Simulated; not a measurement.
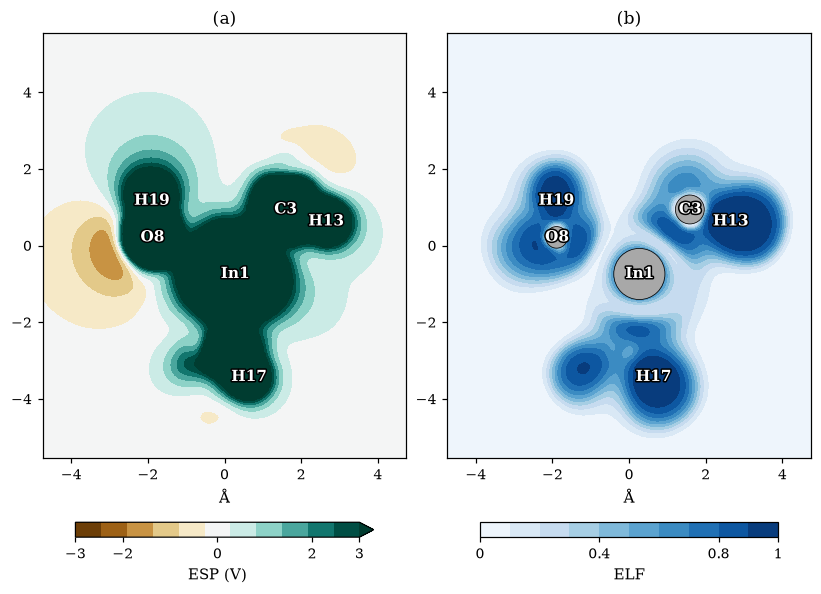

The picture shows: C3H11InO···H2O. (a) molecular electrostatic potential; (b) electron localisation function on the plane of atoms In1, C3 and H13. Grey discs cover the atomic cores in the ELF map.

A transition-state structure; geometry: PBE0-D4/def2-TZVP; core potentials replace the inner electrons of In.

Theory: RKS PBE0-D4/def2-TZVPP.

The calculation's input:

```
crystal:
  periodic: [false, false, false]
  atoms:
    - {symbol: In, position_ang: [-0.442103, -0.067665, -0.191177]}
    - {symbol: C, position_ang: [1.707988, -0.760620, -1.147534]}
    - {symbol: C, position_ang: [-1.246446, 1.492878, -1.410313]}
    - {symbol: C, position_ang: [-0.973790, -1.913308, 0.754940]}
    - {symbol: H, position_ang: [0.014593, 1.128781, 2.103336]}
    - {symbol: O, position_ang: [-0.958681, 1.077330, 2.095249]}
    - {symbol: H, position_ang: [1.650840, 0.198359, -0.036185]}
    - {symbol: O, position_ang: [1.423341, 0.927379, 0.866172]}
    - {symbol: H, position_ang: [1.085353, -1.037131, -2.010166]}
    - {symbol: H, position_ang: [2.556214, -0.226622, -1.590414]}
    - {symbol: H, position_ang: [2.077833, -1.691876, -0.712614]}
    - {symbol: H, position_ang: [-0.485417, 1.860433, -2.100630]}
    - {symbol: H, position_ang: [-2.104526, 1.145061, -1.987498]}
    - {symbol: H, position_ang: [-1.570779, 2.310528, -0.763935]}
    - {symbol: H, position_ang: [-1.982906, -1.871622, 1.167637]}
    - {symbol: H, position_ang: [-0.265111, -2.115360, 1.560055]}
    - {symbol: H, position_ang: [-0.921164, -2.736994, 0.041361]}
    - {symbol: H, position_ang: [-1.206258, 0.463987, 2.792005]}
    - {symbol: H, position_ang: [1.641020, 1.816663, 0.569609]}
basis:
  gaussian: {orbitals: def2-TZVPP}
hamiltonian: {xc: pbe0, dispersion: d4}
output: {orbitals: {seedname: orbitals}}
```

Launched as:

```sh
dft run in.yaml --threads 4 --pin off --events-out ev --progress --plain --max-ram 66560MiB --backend cuda --devices 0, --max-vram 37GiB
```

Question: Read the bonding off the picture.

Answer: Atoms in the plane: In, C, O and H. C–In (2.14 Å): the ELF peaks at about 0.90 in the valence shell of C, 0.7 Å from its nucleus, and drops to about 0.20 between the two atoms. In–O (2.36 Å): the ELF is about 0.10 at the midpoint. O–H (0.96 Å): the ELF climbs to about 1 towards the hydrogen, as it does in any bond to H (a covalent bond by its length). C–H (1.09 Å): the ELF climbs to about 1 towards the hydrogen: an ordinary covalent bond to hydrogen. The ELF also peaks beside O8, away from the bonds: lone-pair regions. Outside the dense part of the complex the potential is most negative (−1.9 V) near O8.

Time and hardware: the PBE0-D4/def2-TZVPP run behind this (19 atoms in its input) took 4.1 s of wall time on one NVIDIA H100 GPU, with 4 threads of AMD EPYC 7R13. The host and GPU were shared with other jobs. The program was a development build.
